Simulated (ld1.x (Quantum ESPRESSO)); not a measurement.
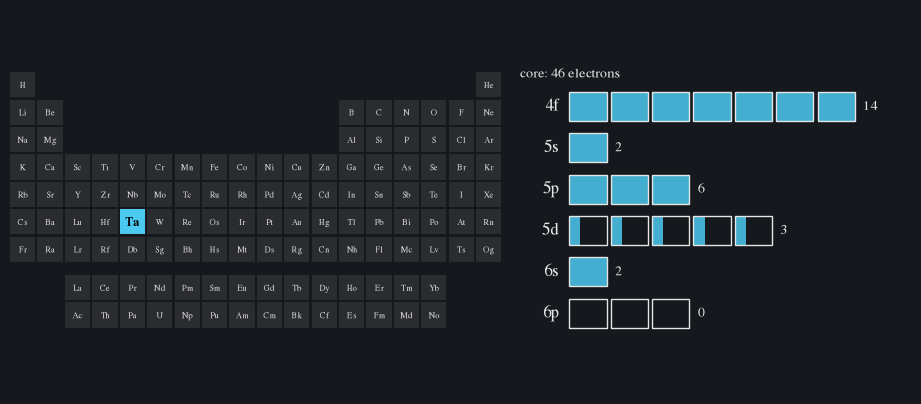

*Left, the place of tantalum in the periodic table; right, the valence shells of the reference configuration: a box for each of the 2l + 1 orbitals, shaded by the share of the shell that is filled, with the electron count at the right.*

Pseudopotential generation: Ta (part 1 of 2)

- system: tantalum (Ta, Z = 73), core [Kr] 4d10, reference valence 4f14 5s2 5p6 5d3 6s2 6p0, valence charge 27.
- method: PAW potential, LDA (PZ), scalar-relativistic, made with ld1.x (Quantum ESPRESSO) 7.5

Output:
```
     Program LD1 v.7.5
     --------------------------- All-electron run ----------------------------

     Ta
     scalar relativistic calculation

     atomic number is 73.00
     dft =PZ   lsd =0 sic =0 latt =0  beta=0.20 tr2=1.0E-14
     Exchange-correlation= PZ
                           (   1   1   0   0   0   0   0)
     mesh =1273 r(mesh) = 100.43799 a.u. xmin = -7.00 dx = 0.01250
     1 Ry =  13.60569312 eV, c = 137.03599908

     n l     nl                  e(Ry)          e(Ha)          e(eV)
     1 0     1S 1( 2.00)     -4947.5413     -2473.7707    -67314.7290
     2 0     2S 1( 2.00)      -850.1251      -425.0626    -11566.5414
     2 1     2P 1( 6.00)      -745.2664      -372.6332    -10139.8659
     3 0     3S 1( 2.00)      -194.7102       -97.3551     -2649.1678
     3 1     3P 1( 6.00)      -163.5280       -81.7640     -2224.9112
     4 0     4S 1( 2.00)       -39.6484       -19.8242      -539.4444
     4 1     4P 1( 6.00)       -29.4150       -14.7075      -400.2117
     3 2     3D 1(10.00)      -127.0844       -63.5422     -1729.0709
     5 0     5S 1( 2.00)        -5.3793        -2.6896       -73.1890
     5 1     5P 1( 6.00)        -2.9075        -1.4537       -39.5579
     4 2     4D 1(10.00)       -16.3170        -8.1585      -222.0035
     4 3     4F 1(14.00)        -1.8323        -0.9162       -24.9300
     5 2     5D 1( 3.00)        -0.2782        -0.1391        -3.7851
     6 0     6S 1( 2.00)        -0.4131        -0.2065        -5.6204
     6 1     6P 1( 0.00)        -0.1089        -0.0545        -1.4821

     final scf error:  9.2E-15 reached in  30 iterations

     Etot =  -31190.698092 Ry,  -15595.349046 Ha, -424371.066530 eV

     Ekin =   34267.250156 Ry,   17133.625078 Ha,  466229.689786 eV
     Encl =  -77054.293782 Ry,  -38527.146891 Ha,-1048377.075013 eV
     Eh   =   12208.123594 Ry,    6104.061797 Ha,  166099.983224 eV
     Exc  =    -611.778059 Ry,    -305.889029 Ha,   -8323.664526 eV

     normalization and overlap integrals

     s(1S/1S) =  1.000000  <r> =   0.0187  <r2> =    0.0005  r(max) =   0.0116
     s(2S/2S) =  1.000000  <r> =   0.0790  <r2> =    0.0074  r(max) =   0.0670
     s(2P/2P) =  1.000000  <r> =   0.0706  <r2> =    0.0061  r(max) =   0.0549
     s(3S/3S) =  1.000000  <r> =   0.2050  <r2> =    0.0480  r(max) =   0.1891
     s(3P/3P) =  1.000000  <r> =   0.2050  <r2> =    0.0487  r(max) =   0.1868
     s(4S/4S) =  1.000000  <r> =   0.4590  <r2> =    0.2379  r(max) =   0.4315
     s(4P/4P) =  1.000000  <r> =   0.4880  <r2> =    0.2710  r(max) =   0.4480
     s(3D/3D) =  1.000000  <r> =   0.1857  <r2> =    0.0404  r(max) =   0.1510
     s(5S/5S) =  1.000000  <r> =   1.0994  <r2> =    1.3600  r(max) =   0.9847
     s(5P/5P) =  1.000000  <r> =   1.2943  <r2> =    1.9046  r(max) =   1.1298
     s(4D/4D) =  1.000000  <r> =   0.5233  <r2> =    0.3177  r(max) =   0.4593
     s(4F/4F) =  1.000000  <r> =   0.6394  <r2> =    0.5210  r(max) =   0.4424
     s(5D/5D) =  1.000000  <r> =   2.2477  <r2> =    6.2458  r(max) =   1.5833
     s(6S/6S) =  1.000000  <r> =   3.2782  <r2> =   12.2671  r(max) =   2.7443
     s(6P/6P) =  1.000000  <r> =   4.8420  <r2> =   27.3461  r(max) =   3.8944

     ------------------------ End of All-electron run ------------------------

     --------------------- Generating PAW atomic setup --------------------

      Generating local potential from pseudized AE potential:
      Matching radius rcloc =   1.2500

      Local pseudo, rcloc= 1.264 Estimated cut-off energy=    15.61 Ry

      Computing core charge for nlcc:

       r > 0.33 : true rho core
      Core charge pseudized with two Bessel functions
      Integrated core pseudo-charge :  27.55
      Wfc-us  5S rcutus= 1.750  Estimated cut-off energy=    18.00 Ry
      Wfc-us  6S rcutus= 1.750  Estimated cut-off energy=    36.14 Ry
      Wfc-us  5P rcutus= 2.137  Estimated cut-off energy=    18.85 Ry
      Wfc-us  6P rcutus= 2.137  Estimated cut-off energy=    35.09 Ry
      Wfc-us  5D rcutus= 3.033  Estimated cut-off energy=    12.71 Ry
      Wfc-us  5D rcutus= 3.033  Estimated cut-off energy=    17.25 Ry
      Wfc-us  4F rcutus= 1.203  Estimated cut-off energy=   111.53 Ry
      Wfc-us  4F rcutus= 1.203  Estimated cut-off energy=   147.65 Ry

     Required augmentation: BESSEL   radius:    1.000000
     Suggested rho cutoff for augmentation: 151.68 Ry

     Estimated PAW energy =-1210.296517 Ryd

     The PAW screened D coefficients
    17.25182     8.23438     0.00000     0.00000     0.00000     0.00000
     0.00000     0.00000
     8.23438     3.77586     0.00000     0.00000     0.00000     0.00000
     0.00000     0.00000
     0.00000     0.00000     1.21990     1.88819     0.00000     0.00000
     0.00000     0.00000
     0.00000     0.00000     1.88819     1.12941     0.00000     0.00000
     0.00000     0.00000
     0.00000     0.00000     0.00000     0.00000    -0.14609     0.09079
     0.00000     0.00000
     0.00000     0.00000     0.00000     0.00000     0.09079     0.64858
     0.00000     0.00000
     0.00000     0.00000     0.00000     0.00000     0.00000     0.00000
    -4.01468    -2.05171
     0.00000     0.00000     0.00000     0.00000     0.00000     0.00000
    -2.05171    -1.09266

     The PAW descreened D coefficients (US)
    -1.37606    -1.67100     0.00000     0.00000     0.00000     0.00000
     0.00000     0.00000
    -1.67100    -1.09090     0.00000     0.00000     0.00000     0.00000
     0.00000     0.00000
     0.00000     0.00000     8.98997    -3.83267     0.00000     0.00000
     0.00000     0.00000
     0.00000     0.00000    -3.83267    -3.58985     0.00000     0.00000
     0.00000     0.00000
     0.00000     0.00000     0.00000     0.00000    15.29083    10.51793
     0.00000     0.00000
     0.00000     0.00000     0.00000     0.00000    10.51793     1.25106
     0.00000     0.00000
     0.00000     0.00000     0.00000     0.00000     0.00000     0.00000
    14.19408     7.54829
     0.00000     0.00000     0.00000     0.00000     0.00000     0.00000
     7.54829     4.03496

     ------------------- End of pseudopotential generation -------------------

     --------------------------- All-electron run ----------------------------

     Ta
     scalar relativistic calculation

     atomic number is 73.00
     dft = SLA  PZ   NOGX NOGC   lsd =0 sic =0 latt =0  beta=0.20 tr2=1.0E-14
     Exchange-correlation=  SLA  PZ   NOGX NOGC
                           (   1   1   0   0   0   0   0)
     mesh =1273 r(mesh) = 100.43799 a.u. xmin = -7.00 dx = 0.01250
     1 Ry =  13.60569312 eV, c = 137.03599908

     n l     nl                  e(Ry)          e(Ha)          e(eV)
     1 0     1S 1( 2.00)     -4947.5413     -2473.7707    -67314.7290
     2 0     2S 1( 2.00)      -850.1251      -425.0626    -11566.5414
     2 1     2P 1( 6.00)      -745.2664      -372.6332    -10139.8659
     3 0     3S 1( 2.00)      -194.7102       -97.3551     -2649.1678
     3 1     3P 1( 6.00)      -163.5280       -81.7640     -2224.9112
     4 0     4S 1( 2.00)       -39.6484       -19.8242      -539.4444
     4 1     4P 1( 6.00)       -29.4150       -14.7075      -400.2117
     3 2     3D 1(10.00)      -127.0844       -63.5422     -1729.0709
     5 0     5S 1( 2.00)        -5.3793        -2.6896       -73.1890
     5 1     5P 1( 6.00)        -2.9075        -1.4537       -39.5579
     4 2     4D 1(10.00)       -16.3170        -8.1585      -222.0035
     4 3     4F 1(14.00)        -1.8323        -0.9162       -24.9300
     5 2     5D 1( 3.00)        -0.2782        -0.1391        -3.7851
     6 0     6S 1( 2.00)        -0.4131        -0.2065        -5.6204
     6 1     6P 1( 0.00)        -0.1089        -0.0545        -1.4821

     final scf error:  9.2E-15 reached in  30 iterations

     Etot =  -31190.698092 Ry,  -15595.349046 Ha, -424371.066530 eV

     Ekin =   34267.250156 Ry,   17133.625078 Ha,  466229.689786 eV
     Encl =  -77054.293782 Ry,  -38527.146891 Ha,-1048377.075013 eV
     Eh   =   12208.123594 Ry,    6104.061797 Ha,  166099.983224 eV
     Exc  =    -611.778059 Ry,    -305.889029 Ha,   -8323.664526 eV

     normalization and overlap integrals

     s(1S/1S) =  1.000000  <r> =   0.0187  <r2> =    0.0005  r(max) =   0.0116
     s(2S/2S) =  1.000000  <r> =   0.0790  <r2> =    0.0074  r(max) =   0.0670
     s(2P/2P) =  1.000000  <r> =   0.0706  <r2> =    0.0061  r(max) =   0.0549
     s(3S/3S) =  1.000000  <r> =   0.2050  <r2> =    0.0480  r(max) =   0.1891
     s(3P/3P) =  1.000000  <r> =   0.2050  <r2> =    0.0487  r(max) =   0.1868
     s(4S/4S) =  1.000000  <r> =   0.4590  <r2> =    0.2379  r(max) =   0.4315
     s(4P/4P) =  1.000000  <r> =   0.4880  <r2> =    0.2710  r(max) =   0.4480
     s(3D/3D) =  1.000000  <r> =   0.1857  <r2> =    0.0404  r(max) =   0.1510
     s(5S/5S) =  1.000000  <r> =   1.0994  <r2> =    1.3600  r(max) =   0.9847
     s(5P/5P) =  1.000000  <r> =   1.2943  <r2> =    1.9046  r(max) =   1.1298
     s(4D/4D) =  1.000000  <r> =   0.5233  <r2> =    0.3177  r(max) =   0.4593
     s(4F/4F) =  1.000000  <r> =   0.6394  <r2> =    0.5210  r(max) =   0.4424
     s(5D/5D) =  1.000000  <r> =   2.2477  <r2> =    6.2458  r(max) =   1.5833
     s(6S/6S) =  1.000000  <r> =   3.2782  <r2> =   12.2671  r(max) =   2.7443
     s(6P/6P) =  1.000000  <r> =   4.8420  <r2> =   27.3461  r(max) =   3.8944

     ------------------------ End of All-electron run ------------------------

     Computing logarithmic derivative in   3.28975
     Computing logarithmic derivative in   3.28975
     Computing the partial wave expansion
     R is outside the sphere for l=    0 j= 0.00
     R is outside the sphere for l=    0 j= 0.00
     R is outside the sphere for l=    1 j= 0.00
     R is outside the sphere for l=    1 j= 0.00
     R is outside the sphere for l=    2 j= 0.00
     R is outside the sphere for l=    2 j= 0.00
     R is outside the sphere for l=    3 j= 0.00
     R is outside the sphere for l=    3 j= 0.00

     ---------------------- Testing the pseudopotential ----------------------

     Ta
     scalar relativistic calculation

     atomic number is 73.00   valence charge is 27.00
     dft = SLA  PZ   NOGX NOGC   lsd =0 sic =0 latt =0  beta=0.20 tr2=1.0E-14
     mesh =1273 r(mesh) = 100.43799 xmin = -7.00 dx = 0.01250

     n l     nl             e AE (Ry)        e PS (Ry)    De AE-PS (Ry)
     4 3     4F   1(14.00)       -1.83232       -1.83156       -0.00077
     1 0     5S   1( 2.00)       -5.37930       -5.37922       -0.00008
     2 1     5P   1( 6.00)       -2.90745       -2.90727       -0.00019
     3 2     5D   1( 3.00)       -0.27820       -0.27812       -0.00008
     2 0     6S   1( 2.00)       -0.41309       -0.41312        0.00003
     3 1     6P   1( 0.00)       -0.10893       -0.10900        0.00007

     eps = 9.2E-15  iter = 16

     Etot =  -31190.698092 Ry,  -15595.349046 Ha, -424371.066530 eV
     Etotps = -1210.296509 Ry,    -605.148255 Ha,  -16466.922892 eV

     Ekin =    1181.154470 Ry,     590.577235 Ha,   16070.425251 eV
     Encl =   -2417.918530 Ry,   -1208.959265 Ha,  -32897.457518 eV
     Ehrt =     638.248563 Ry,     319.124281 Ha,    8683.814079 eV
     Ecxc =    -611.781012 Ry,    -305.890506 Ha,   -8323.704703 eV
     (Ecc =    -133.163291 Ry,     -66.581646 Ha,   -1811.778877 eV)

     ---------------------- End of pseudopotential test ----------------------
```

Output of the test run (extracts):
```
     ---------------------- Testing the pseudopotential ----------------------

     Ta
     scalar relativistic calculation

     atomic number is 73.00   valence charge is 27.00
     dft =SLA  PZ   NOGX NOGC   lsd =0 sic =0 latt =0  beta=0.20 tr2=1.0E-14
     mesh =1273 r(mesh) = 100.43799 xmin = -7.00 dx = 0.01250

     n l     nl             e AE (Ry)        e PS (Ry)    De AE-PS (Ry)
     4 3     4F   1(14.00)       -1.83232       -1.83156       -0.00077
     1 0     5S   1( 2.00)       -5.37930       -5.37922       -0.00008
     2 1     5P   1( 6.00)       -2.90745       -2.90727       -0.00019
     3 2     5D   1( 3.00)       -0.27820       -0.27812       -0.00008
     2 0     6S   1( 2.00)       -0.41309       -0.41312        0.00003
     3 1     6P   1( 0.00)       -0.10893       -0.10900        0.00007

     eps = 9.2E-15  iter = 16

     Etot =  -31190.698092 Ry,  -15595.349046 Ha, -424371.066530 eV
     Etotps = -1210.296509 Ry,    -605.148255 Ha,  -16466.922892 eV

     Ekin =    1181.154470 Ry,     590.577235 Ha,   16070.425251 eV
     Encl =   -2417.918530 Ry,   -1208.959265 Ha,  -32897.457518 eV
     Ehrt =     638.248563 Ry,     319.124281 Ha,    8683.814079 eV
     Ecxc =    -611.781012 Ry,    -305.890506 Ha,   -8323.704703 eV
     (Ecc =    -133.163291 Ry,     -66.581646 Ha,   -1811.778877 eV)

     ---------------------- End of pseudopotential test ----------------------

     ---------------------- Testing the pseudopotential ----------------------

     Ta
     scalar relativistic calculation

     atomic number is 73.00   valence charge is 27.00
     dft =SLA  PZ   NOGX NOGC   lsd =0 sic =0 latt =0  beta=0.20 tr2=1.0E-14
     mesh =1273 r(mesh) = 100.43799 xmin = -7.00 dx = 0.01250

     n l     nl             e AE (Ry)        e PS (Ry)    De AE-PS (Ry)
     4 3     4F   1(14.00)       -2.36865       -2.34904       -0.01961  !
     1 0     5S   1( 2.00)       -5.91534       -5.90838       -0.00696  !
     2 1     5P   1( 6.00)       -3.44395       -3.43568       -0.00827  !
     3 2     5D   1( 3.00)       -0.79084       -0.79248        0.00164
     2 0     6S   1( 1.00)       -0.87565       -0.87437       -0.00128
     3 1     6P   1( 0.00)       -0.49896       -0.50013        0.00116

     eps = 8.9E-15  iter = 23

     Etot =  -31190.058534 Ry,  -15595.029267 Ha, -424362.364899 eV
     Etotps = -1209.657263 Ry,    -604.828632 Ha,  -16458.225506 eV
     dEtot_ae =       0.639558 Ry
     dEtot_ps =       0.639246 Ry,   Delta E=       0.000312 Ry

     Ekin =    1181.389348 Ry,     590.694674 Ha,   16073.620928 eV
     Encl =   -2404.007845 Ry,   -1202.003922 Ha,  -32708.192998 eV
     Ehrt =     624.440180 Ry,     312.220090 Ha,    8495.941457 eV
     Ecxc =    -611.478946 Ry,    -305.739473 Ha,   -8319.594893 eV
     (Ecc =    -133.163291 Ry,     -66.581646 Ha,   -1811.778877 eV)

     ---------------------- End of pseudopotential test ----------------------

     ---------------------- Testing the pseudopotential ----------------------

     Ta
     scalar relativistic calculation

     atomic number is 73.00   valence charge is 27.00
     dft =SLA  PZ   NOGX NOGC   lsd =0 sic =0 latt =0  beta=0.20 tr2=1.0E-14
     mesh =1273 r(mesh) = 100.43799 xmin = -7.00 dx = 0.01250

     n l     nl             e AE (Ry)        e PS (Ry)    De AE-PS (Ry)
     4 3     4F   1(14.00)       -2.98730       -2.95809       -0.02921  !
     1 0     5S   1( 2.00)       -6.53253       -6.51874       -0.01379  !
     2 1     5P   1( 6.00)       -4.05937       -4.04449       -0.01488  !
     3 2     5D   1( 3.00)       -1.36942       -1.37511        0.00569  !
     2 0     6S   1( 0.00)       -1.37982       -1.37513       -0.00470
     3 1     6P   1( 0.00)       -0.93318       -0.93412        0.00094

     eps = 4.9E-15  iter = 27

     Etot =  -31188.933361 Ry,  -15594.466681 Ha, -424347.056147 eV
     Etotps = -1208.534431 Ry,    -604.267215 Ha,  -16442.948593 eV
     dEtot_ae =       1.764731 Ry
     dEtot_ps =       1.762078 Ry,   Delta E=       0.002652 Ry

     Ekin =    1180.393773 Ry,     590.196887 Ha,   16060.075441 eV
     Encl =   -2386.753455 Ry,   -1193.376727 Ha,  -32473.435067 eV
     Ehrt =     608.931493 Ry,     304.465746 Ha,    8284.935022 eV
     Ecxc =    -611.106242 Ry,    -305.553121 Ha,   -8314.523989 eV
     (Ecc =    -133.163291 Ry,     -66.581646 Ha,   -1811.778877 eV)

     ---------------------- End of pseudopotential test ----------------------

     ---------------------- Testing the pseudopotential ----------------------

     Ta
     scalar relativistic calculation

     atomic number is 73.00   valence charge is 27.00
     dft =SLA  PZ   NOGX NOGC   lsd =0 sic =0 latt =0  beta=0.20 tr2=1.0E-14
     mesh =1273 r(mesh) = 100.43799 xmin = -7.00 dx = 0.01250

     n l     nl             e AE (Ry)        e PS (Ry)    De AE-PS (Ry)
     4 3     4F   1(14.00)       -3.91329       -3.91932        0.00603  !
     1 0     5S   1( 2.00)       -7.44955       -7.44894       -0.00061
     2 1     5P   1( 6.00)       -4.95601       -4.95757        0.00155
     3 2     5D   1( 2.00)       -2.16480       -2.15975       -0.00506  !
     2 0     6S   1( 0.00)       -2.01785       -2.01761       -0.00024
     3 1     6P   1( 0.00)       -1.48196       -1.48274        0.00078

     eps = 7.5E-15  iter = 26

     Etot =  -31187.174739 Ry,  -15593.587370 Ha, -424323.128874 eV
     Etotps = -1206.774098 Ry,    -603.387049 Ha,  -16418.998043 eV
     dEtot_ae =       3.523353 Ry
     dEtot_ps =       3.522411 Ry,   Delta E=       0.000941 Ry

     Ekin =    1177.284819 Ry,     588.642409 Ha,   16017.775964 eV
     Encl =   -2359.809717 Ry,   -1179.904859 Ha,  -32106.846845 eV
     Ehrt =     585.922782 Ry,     292.961391 Ha,    7971.885569 eV
     Ecxc =    -610.171981 Ry,    -305.085991 Ha,   -8301.812731 eV
     (Ecc =    -133.163291 Ry,     -66.581646 Ha,   -1811.778877 eV)

     ---------------------- End of pseudopotential test ----------------------

     ---------------------- Testing the pseudopotential ----------------------

     Ta
     scalar relativistic calculation

     atomic number is 73.00   valence charge is 27.00
     dft =SLA  PZ   NOGX NOGC   lsd =0 sic =0 latt =0  beta=0.20 tr2=1.0E-14
     mesh =1273 r(mesh) = 100.43799 xmin = -7.00 dx = 0.01250

     n l     nl             e AE (Ry)        e PS (Ry)    De AE-PS (Ry)
     4 3     4F   1(14.00)       -2.55672       -2.60370        0.04698  !
     1 0     5S   1( 2.00)       -6.10023       -6.11161        0.01138  !
     2 1     5P   1( 6.00)       -3.61635       -3.63251        0.01616  !
     3 2     5D   1( 2.00)       -0.90912       -0.90503       -0.00409
     2 0     6S   1( 2.00)       -0.93930       -0.93977        0.00047
     3 1     6P   1( 0.00)       -0.53868       -0.53421       -0.00447

     eps = 3.8E-15  iter = 25

     Etot =  -31190.116610 Ry,  -15595.058305 Ha, -424363.155068 eV
     Etotps = -1209.716985 Ry,    -604.858493 Ha,  -16459.038067 eV
     dEtot_ae =       0.581482 Ry
     dEtot_ps =       0.579524 Ry,   Delta E=       0.001958 Ry

     Ekin =    1178.061386 Ry,     589.030693 Ha,   16028.341702 eV
     Encl =   -2395.617877 Ry,   -1197.808939 Ha,  -32594.041680 eV
     Ehrt =     618.814482 Ry,     309.407241 Ha,    8419.399949 eV
     Ecxc =    -610.974977 Ry,    -305.487488 Ha,   -8312.738039 eV
     (Ecc =    -133.163291 Ry,     -66.581646 Ha,   -1811.778877 eV)

     ---------------------- End of pseudopotential test ----------------------

     ---------------------- Testing the pseudopotential ----------------------

     Ta
     scalar relativistic calculation

     atomic number is 73.00   valence charge is 27.00
     dft =SLA  PZ   NOGX NOGC   lsd =0 sic =0 latt =0  beta=0.20 tr2=1.0E-14
     mesh =1273 r(mesh) = 100.43799 xmin = -7.00 dx = 0.01250

     n l     nl             e AE (Ry)        e PS (Ry)    De AE-PS (Ry)
     4 3     4F   1(14.00)       -2.04828       -1.94672       -0.10156  !
     1 0     5S   1( 2.00)       -5.59500       -5.56633       -0.02867  !
     2 1     5P   1( 6.00)       -3.12200       -3.08436       -0.03764  !
     3 2     5D   1( 3.00)       -0.46129       -0.46222        0.00093
     2 0     6S   1( 0.00)       -0.54806       -0.53675       -0.01132  !
     3 1     6P   1( 2.00)       -0.20567       -0.20678        0.00111

     eps = 2.3E-15  iter = 24

     Etot =  -31190.052293 Ry,  -15595.026146 Ha, -424362.279983 eV
     Etotps = -1209.657342 Ry,    -604.828671 Ha,  -16458.226582 eV
     dEtot_ae =       0.645799 Ry
     dEtot_ps =       0.639167 Ry,   Delta E=       0.006632 Ry

     Ekin =    1186.603456 Ry,     593.301728 Ha,   16144.562475 eV
     Encl =   -2418.697020 Ry,   -1209.348510 Ha,  -32908.049418 eV
     Ehrt =     634.369041 Ry,     317.184521 Ha,    8631.030502 eV
     Ecxc =    -611.932819 Ry,    -305.966409 Ha,   -8325.770141 eV
     (Ecc =    -133.163291 Ry,     -66.581646 Ha,   -1811.778877 eV)

     ---------------------- End of pseudopotential test ----------------------
```

(Continued in part 2.) Outcome of the run: generated, but the overlap operator is not positive, so unusable.

Timing: the calculation behind this took 2.8 s of wall time on one thread (processor not recorded).
